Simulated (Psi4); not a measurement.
## Run report: AlClO, single-point calculation

- system: AlClO, SMILES [O]=[Al][Cl]
- method: CCSD(T)/6-31G*, RHF (Psi4 1.11)

A bond length was changed on purpose from its optimised value.

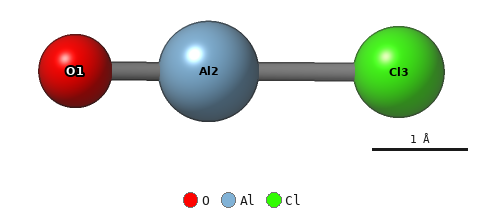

The structure (ball-and-stick view, seen on its broad side; atoms are numbered from 1 in the order of the input). Sticks mark near contacts.

## Results in brief

```tsv
quantity	value
outcome	converged
total energy	−776.651920 hartree
SCF energy	−776.243847 hartree
MP2 energy	−776.630591 hartree
CCSD energy	−776.640596 hartree
correlation energy	−0.408073 hartree
(T) correction	−0.011323 hartree
basis functions	53
T1 diagnostic	0.015
HOMO of the SCF reference	−11.97 eV
LUMO of the SCF reference	0.71 eV
hardware	1 thread of Intel Xeon (Sapphire Rapids), 64 GiB of memory available, shared host
wall time	15 s
peak memory	0.28 GiB
```

## Input (job.json)
```
{
 "schema_name": "qcschema_input",
 "schema_version": 1,
 "molecule": {
  "schema_name": "qcschema_molecule",
  "schema_version": 2,
  "symbols": ["O", "Al", "Cl"],
  "geometry": [0.18454498, 2.90933919, 0.42235757, 0.01765004, 0.27820548, 0.04040234, -0.22075781, -3.47991176, -0.50518048],
  "molecular_charge": 0,
  "molecular_multiplicity": 1,
  "fix_symmetry": "c1",
  "fix_com": true,
  "fix_orientation": true
 },
 "driver": "energy",
 "model": {
  "method": "ccsd(t)",
  "basis": "6-31G*"
 },
 "keywords": {
  "reference": "rhf",
  "scf_type": "direct"
 }
}
```

Run as:
```bash
psi4 --qcschema job.json -n 1 --memory 1600MB
```

## The program's output
```
Psi4 1.11 release

   => Loading Basis Set <=

    Name: 6-31G*
    Role: ORBITAL
    Keyword: BASIS

         ---------------------------------------------------------
                                   SCF
                              RHF Reference
                        1 Threads,   1525 MiB Core
         ---------------------------------------------------------

  ==> Geometry <==

    Molecular point group: c1
    Full point group: C1

    Geometry (in Bohr), charge = 0, multiplicity = 1:

       Center              X                  Y                   Z               Mass
    ------------   -----------------  -----------------  -----------------  -----------------
         O            0.184544980000     2.909339190000     0.422357570000    15.994914619570
         AL           0.017650040000     0.278205480000     0.040402340000    26.981538530000
         CL          -0.220757810000    -3.479911760000    -0.505180480000    34.968852682000

  Running in c1 symmetry.

  Rotational constants: A = 5958866893.58433  B =      0.10469  C =      0.10469 [cm^-1]
  Rotational constants: A = 178642335292246.96875  B =   3138.58427  C =   3138.58427 [MHz]
  Nuclear repulsion =  118.145016437140839

  Charge       = 0
  Multiplicity = 1
  Electrons    = 38
  Nalpha       = 19
  Nbeta        = 19

  ==> Algorithm <==

  SCF Algorithm Type is DIRECT.
  DIIS enabled.
  MOM disabled.
  Fractional occupation disabled.
  Guess Type is SAD.
  Energy threshold   = 1.00e-08
  Density threshold  = 1.00e-08
  Integral threshold = 1.00e-12

  ==> Primary Basis <==

  Basis Set: 6-31G*
    Blend: 6-31G*
    Number of shells: 22
    Number of basis functions: 53
    Number of Cartesian functions: 53
    Spherical Harmonics?: false
    Max angular momentum: 2

   => Loading Basis Set <=

    Name: (6-31G* AUX)
    Role: JKFIT
    Keyword: DF_BASIS_SCF

  Starting with a DF guess...

  ==> Integral Setup <==

  DFHelper Memory: AOs need 0.008 GiB; user supplied 1.118 GiB.
  SCF_SUBTYPE=INCORE selected. In-core MEM_DF algorithm will be used.
  Using in-core AOs.

  ==> MemDFJK: Density-Fitted J/K Matrices <==

    J tasked:                   Yes
    K tasked:                   Yes
    wK tasked:                   No
    Memory [MiB]:              1144
    Algorithm:                 Core
    Schwarz Cutoff:           1E-12
    Mask sparsity (%):       2.3496
    Fitting Condition:        1E-10

   => Auxiliary Basis Set <=

  Basis Set: (6-31G* AUX)
    Blend: CC-PVDZ-JKFIT
    Number of shells: 96
    Number of basis functions: 341
    Number of Cartesian functions: 341
    Spherical Harmonics?: false
    Max angular momentum: 3

  Minimum eigenvalue in the overlap matrix is 3.6092919546E-03.
  Reciprocal condition number of the overlap matrix is 6.7311967160E-04.
    Using symmetric orthogonalization.

  ==> Pre-Iterations <==

  SCF Guess: Superposition of Atomic Densities via on-the-fly atomic UHF (no occupation information).

   -------------------------
    Irrep   Nso     Nmo
   -------------------------
     A         53      53
   -------------------------
    Total      53      53
   -------------------------

  ==> Iterations <==

                           Total Energy        Delta E     RMS |[F,P]|

   @DF-RHF iter SAD:  -775.51895625838756   -7.75519e+02   0.00000e+00
   @DF-RHF iter   1:  -776.01436165233054   -4.95405e-01   1.36587e-02 DIIS/ADIIS
   @DF-RHF iter   2:  -776.00881507607994    5.54658e-03   1.43398e-02 DIIS/ADIIS
   @DF-RHF iter   3:  -776.24262762999535   -2.33813e-01   6.76984e-04 DIIS/ADIIS
   @DF-RHF iter   4:  -776.24345775527365   -8.30125e-04   1.89676e-04 DIIS/ADIIS
   @DF-RHF iter   5:  -776.24352889907232   -7.11438e-05   5.42826e-05 DIIS
   @DF-RHF iter   6:  -776.24353982674472   -1.09277e-05   1.54529e-05 DIIS
   @DF-RHF iter   7:  -776.24354133635813   -1.50961e-06   5.14852e-06 DIIS
   @DF-RHF iter   8:  -776.24354151855152   -1.82193e-07   1.68780e-06 DIIS
   @DF-RHF iter   9:  -776.24354154106857   -2.25170e-08   3.52495e-07 DIIS
   @DF-RHF iter  10:  -776.24354154202842   -9.59858e-10   5.98403e-08 DIIS
   @DF-RHF iter  11:  -776.24354154204400   -1.55751e-11   1.23220e-08 DIIS
   @DF-RHF iter  12:  -776.24354154204445   -4.54747e-13   2.52211e-09 DIIS

  DF guess converged.

  ==> DirectJK: Integral-Direct J/K Matrices <==

    J tasked:                  Yes
    K tasked:                  Yes
    wK tasked:                  No
    Integrals threads:           1
    Screening Type:           CSAM
    Screening Cutoff:        1E-12
    Incremental Fock:           No

   @RHF iter  13:  -776.24384622549053   -7.76244e+02   1.44978e-05 DIIS
   @RHF iter  14:  -776.24384662479008   -3.99300e-07   3.19634e-06 DIIS
   @RHF iter  15:  -776.24384664634738   -2.15573e-08   1.24457e-06 DIIS
   @RHF iter  16:  -776.24384664920797   -2.86059e-09   5.25679e-07 DIIS
   @RHF iter  17:  -776.24384664973763   -5.29667e-10   2.00860e-07 DIIS
   @RHF iter  18:  -776.24384664987667   -1.39039e-10   5.15165e-08 DIIS
   @RHF iter  19:  -776.24384664989111   -1.44382e-11   1.76272e-08 DIIS
   @RHF iter  20:  -776.24384664989395   -2.84217e-12   5.80805e-09 DIIS
  Energy and wave function converged.

  ==> Post-Iterations <==

    Orbital Energies [Eh]
    ---------------------

    Doubly Occupied:

       1A   -104.862448     2A    -58.476065     3A    -20.473155
       4A    -10.598709     5A     -8.067319     6A     -8.065187
       7A     -8.065187     8A     -4.922197     9A     -3.239544
      10A     -3.233250    11A     -3.233250    12A     -1.205227
      13A     -1.136658    14A     -0.603243    15A     -0.524511
      16A     -0.524511    17A     -0.475440    18A     -0.439921
      19A     -0.439921

    Virtual:

      20A      0.026189    21A      0.098288    22A      0.098288
      23A      0.188793    24A      0.277052    25A      0.296628
      26A      0.296628    27A      0.465340    28A      0.616182
      29A      0.616182    30A      0.634984    31A      0.634984
      32A      0.677525    33A      0.730900    34A      0.732270
      35A      0.732270    36A      1.106930    37A      1.106930
      38A      1.140430    39A      1.247971    40A      1.247971
      41A      1.342510    42A      1.342510    43A      1.432254
      44A      1.744471    45A      1.768820    46A      2.185711
      47A      2.185711    48A      2.372141    49A      2.466212
      50A      2.466212    51A      2.802733    52A      4.309438
      53A      4.713867

    Final Occupation by Irrep:
              A
    DOCC [    19 ]
    NA   [    19 ]
    NB   [    19 ]

  @RHF Final Energy:  -776.24384664989395

   => Energetics <=

    Nuclear Repulsion Energy =            118.1450164371408391
    One-Electron Energy =               -1311.6062470888105054
    Two-Electron Energy =                 417.2173840017757698
    Total Energy =                       -776.2438466498938396

Computation Completed

Properties will be evaluated at   0.000000,   0.000000,   0.000000 [a0]

Properties computed using the SCF density matrix

 Multipole Moments:

 ------------------------------------------------------------------------------------
     Multipole            Electronic (a.u.)      Nuclear  (a.u.)        Total (a.u.)
 ------------------------------------------------------------------------------------

 L = 1.  Multiply by 2.5417464519 to convert [e a0] to [Debye]
 Dipole X            :          1.9559355           -2.0470724           -0.0911369
 Dipole Y            :         30.8301726          -32.2671152           -1.4369426
 Dipole Z            :          4.4753888           -4.6839772           -0.2085883
 Magnitude           :                                                    1.4548605

 ------------------------------------------------------------------------------------

	total time  =          2 seconds =       0.03 minutes
 MINTS: Wrapper to libmints.

   Calculation information:
      Number of threads:                 1
      Number of atoms:                   3
      Number of AO shells:              22
      Number of SO shells:              22
      Number of primitives:             69
      Number of atomic orbitals:        53
      Number of basis functions:        53

      Number of irreps:                  1
      Integral cutoff                 1.00e-12
      Number of functions per irrep: [  53 ]

 OEINTS: Overlap, kinetic, potential, dipole, and quadrupole integrals
         stored in file 35.

      Computing two-electron integrals...done
      Computed 888636 non-zero two-electron integrals.
        Stored in file 33.

	Wfn Parameters:
	--------------------
	Wavefunction         = CCSD_T
	Number of irreps     = 1
	Number of MOs        = 53
	Number of active MOs = 53
	AO-Basis             = NONE
	Semicanonical        = false
	Reference            = RHF
	Print Level          = 1

	IRREP	# MOs	# FZDC	# DOCC	# SOCC	# VIRT	# FZVR
	-----	-----	------	------	------	------	------
	 A	   53	    0	    19	    0	    34	    0
	Transforming integrals...
	IWL integrals will be deleted.
	(OO|OO)...
	Presorting SO-basis two-electron integrals.
	Sorting File: SO Ints (nn|nn) nbuckets = 1
	Constructing frozen core operators
	Starting first half-transformation.
	Sorting half-transformed integrals.
	First half integral transformation complete.
	Starting second half-transformation.
	Two-electron integral transformation complete.
	(OO|OV)...
	Starting second half-transformation.
	Two-electron integral transformation complete.
	(OO|VV)...
	Starting second half-transformation.
	Two-electron integral transformation complete.
	(OV|OO)...
	Starting first half-transformation.
	Sorting half-transformed integrals.
	First half integral transformation complete.
	Starting second half-transformation.
	Two-electron integral transformation complete.
	(OV|OV)...
	Starting second half-transformation.
	Two-electron integral transformation complete.
	(OV|VV)...
	Starting second half-transformation.
	Two-electron integral transformation complete.
	(VV|OO)...
	Starting first half-transformation.
	Sorting half-transformed integrals.
	First half integral transformation complete.
	Starting second half-transformation.
	Two-electron integral transformation complete.
	(VV|OV)...
	Starting second half-transformation.
	Two-electron integral transformation complete.
	(VV|VV)...
	Starting second half-transformation.
	Two-electron integral transformation complete.
	Frozen core energy     =      0.00000000000000

	Size of irrep 0 of <ab|cd> integrals:      1.336 (MW) /     10.691 (MB)
	Total:                                     1.336 (MW) /     10.691 (MB)

	Size of irrep 0 of <ia|bc> integrals:      0.747 (MW) /      5.974 (MB)
	Total:                                     0.747 (MW) /      5.974 (MB)

	Size of irrep 0 of tijab amplitudes:       0.417 (MW) /      3.339 (MB)
	Total:                                     0.417 (MW) /      3.339 (MB)

	Nuclear Rep. energy          =    118.14501643714084
	SCF energy                   =   -776.24384664989395
	One-electron energy          =  -1311.60624627436141
	Two-electron energy          =    417.21738318732838
	Reference energy             =   -776.24384664989225

	total time  =          1 seconds =       0.02 minutes
            **************************
            *                        *
            *        CCENERGY        *
            *                        *
            **************************

    Nuclear Rep. energy (wfn)     =  118.145016437140839
    SCF energy          (wfn)     = -776.243846649893953
    Reference energy    (file100) = -776.243846649892248

    Input parameters:
    -----------------
    Wave function   =     CCSD_T
    Reference wfn   =     RHF
    Brueckner       =     No
    Memory (Mbytes) =     1600.0
    Maxiter         =     50
    R_Convergence   =     1.0e-07
    E_Convergence   =     1.0e-06
    Restart         =     Yes
    DIIS            =     Yes
    AO Basis        =     NONE
    ABCD            =     NEW
    Cache Level     =     2
    Cache Type      =     LOW
    Print Level     =     1
    Num. of threads =     1
    # Amps to Print =     10
    Print MP2 Amps? =     No
    Analyze T2 Amps =     No
    Print Pair Ener =     No
    Local CC        =     No
    SCS-MP2         =     False
    SCSN-MP2        =     False
    SCS-CCSD        =     False

MP2 correlation energy -0.3867444047029400
                Solving CC Amplitude Equations
                ------------------------------
  Iter             Energy              RMS        T1Diag      D1Diag    New D1Diag    D2Diag
  ----     ---------------------    ---------   ----------  ----------  ----------   --------
     0        -0.386744404702940    0.000e+00    0.000000    0.000000    0.000000    0.130993
     1        -0.382516708845671    8.860e-02    0.012254    0.046471    0.046471    0.123642
     2        -0.392650176613096    4.160e-02    0.010788    0.041848    0.041848    0.133408
     3        -0.396861067138450    1.782e-02    0.013814    0.056290    0.056290    0.138404
     4        -0.396820254467260    5.176e-03    0.014713    0.061009    0.061009    0.139463
     5        -0.396701478704396    2.659e-03    0.015025    0.063779    0.063779    0.139736
     6        -0.396752410759332    1.233e-03    0.015221    0.065600    0.065600    0.139756
     7        -0.396750492972356    5.853e-04    0.015282    0.066519    0.066519    0.139661
     8        -0.396744968027114    1.669e-04    0.015284    0.066701    0.066701    0.139614
     9        -0.396751654069703    5.171e-05    0.015286    0.066748    0.066748    0.139616
    10        -0.396749611971102    1.891e-05    0.015286    0.066757    0.066757    0.139613
    11        -0.396749828394976    7.106e-06    0.015285    0.066755    0.066755    0.139613
    12        -0.396749682520429    2.584e-06    0.015285    0.066757    0.066757    0.139612
    13        -0.396749673402333    9.297e-07    0.015285    0.066757    0.066757    0.139612
    14        -0.396749675117281    2.784e-07    0.015285    0.066757    0.066757    0.139612
    15        -0.396749682427331    1.018e-07    0.015285    0.066757    0.066757    0.139612
    16        -0.396749682291982    3.374e-08    0.015285    0.066757    0.066757    0.139612

    Iterations converged.

    Largest TIA Amplitudes:
             16   0         0.0550058419
             17   1        -0.0382023660
             18   2        -0.0382023659
             13   0         0.0238835620
             16   4        -0.0237785294
             17   5        -0.0151839957
             18   6        -0.0151839957
             15   1        -0.0132865707
             14   2        -0.0132865707
             13   4        -0.0105610800

    Largest TIjAb Amplitudes:
     17  17   1   1        -0.0401171691
     18  18   2   2        -0.0401171691
     17  17  21  21        -0.0348974644
     18  18  22  22        -0.0348974644
     17  18   1   2        -0.0286384988
     18  17   2   1        -0.0286384988
     14  14  17  17        -0.0278753472
     15  15  16  16        -0.0278753472
     14  14  16  16        -0.0278753472
     15  15  17  17        -0.0278753472

    SCF energy       (wfn)                    = -776.243846649893953
    Reference energy (file100)                = -776.243846649892248

    Opposite-spin MP2 correlation energy      =   -0.280348318167737
    Same-spin MP2 correlation energy          =   -0.106396086535203
    Singles MP2 correlation energy            =   -0.000000000000000
    MP2 correlation energy                    =   -0.386744404702940
      * MP2 total energy                      = -776.630591054595243

    Opposite-spin CCSD correlation energy     =   -0.302949327205894
    Same-spin CCSD correlation energy         =   -0.093800355086088
    Singles CCSD correlation energy           =    0.000000000000000
    CCSD correlation energy                   =   -0.396749682291982
      * CCSD total energy                     = -776.640596332184259

            **************************
            *                        *
            *        CCTRIPLES       *
            *                        *
            **************************

    Wave function   =    CCSD_T
    Reference wfn   =      RHF

    Nuclear Rep. energy (wfn)                =  118.145016437140839
    SCF energy          (wfn)                = -776.243846649893953
    Reference energy    (file100)            = -776.243846649892248
    CCSD energy         (file100)            =   -0.396749682291982
    Total CCSD energy   (file100)            = -776.640596332184259

    Number of ijk index combinations:             1330
    Approx. words needed per explicit thread:          157216
    Number of threads for explicit ijk threading:    1

    MKL num_threads set to 1 for explicit threading.

    (T) energy                                =   -0.011323238922809
      * CCSD(T) total energy                  = -776.651919571106987

    Psi4 run time: 0:00:13.67
```

## File result.json
```
{
 "driver": "energy",
 "model": {
  "method": "ccsd(t)",
  "basis": "6-31G*"
 },
 "success": true,
 "return_result": -776.651919571107,
 "properties": {
  "calcinfo_nbasis": 53,
  "calcinfo_nmo": 53,
  "calcinfo_nalpha": 19,
  "calcinfo_nbeta": 19,
  "calcinfo_natom": 3,
  "nuclear_repulsion_energy": 118.14501643714084,
  "return_energy": -776.651919571107,
  "scf_one_electron_energy": -1311.6062470888105,
  "scf_two_electron_energy": 417.21738400177577,
  "scf_dipole_moment": [-0.09113689939207625, -1.4369426098081206, -0.20858834724573505],
  "scf_total_energy": -776.243846649894,
  "scf_iterations": 20,
  "mp2_same_spin_correlation_energy": -0.10639608653520266,
  "mp2_opposite_spin_correlation_energy": -0.28034831816773736,
  "mp2_singles_energy": -4.371509239740909e-28,
  "mp2_doubles_energy": -0.38674440470294,
  "mp2_correlation_energy": -0.38674440470294,
  "mp2_total_energy": -776.6305910545952,
  "ccsd_same_spin_correlation_energy": -0.09380035508608792,
  "ccsd_opposite_spin_correlation_energy": -0.3029493272058941,
  "ccsd_singles_energy": 0.0,
  "ccsd_doubles_energy": -0.39674968229198204,
  "ccsd_correlation_energy": -0.3967496822919821,
  "ccsd_total_energy": -776.6405963321843,
  "ccsd_iterations": 16,
  "ccsd_prt_pr_correlation_energy": -0.4080729212147906,
  "ccsd_prt_pr_total_energy": -776.651919571107
 }
}
```

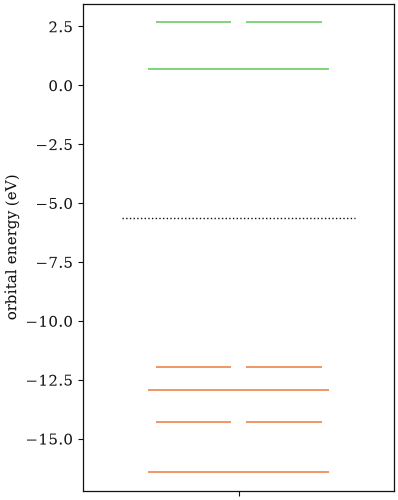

Orbital energies near the frontier (SCF reference); the dotted line parts filled from empty levels, and levels within 0.02 eV of each other stand side by side. Highest filled −11.97 eV, lowest empty 0.71 eV, 12.68 eV apart.
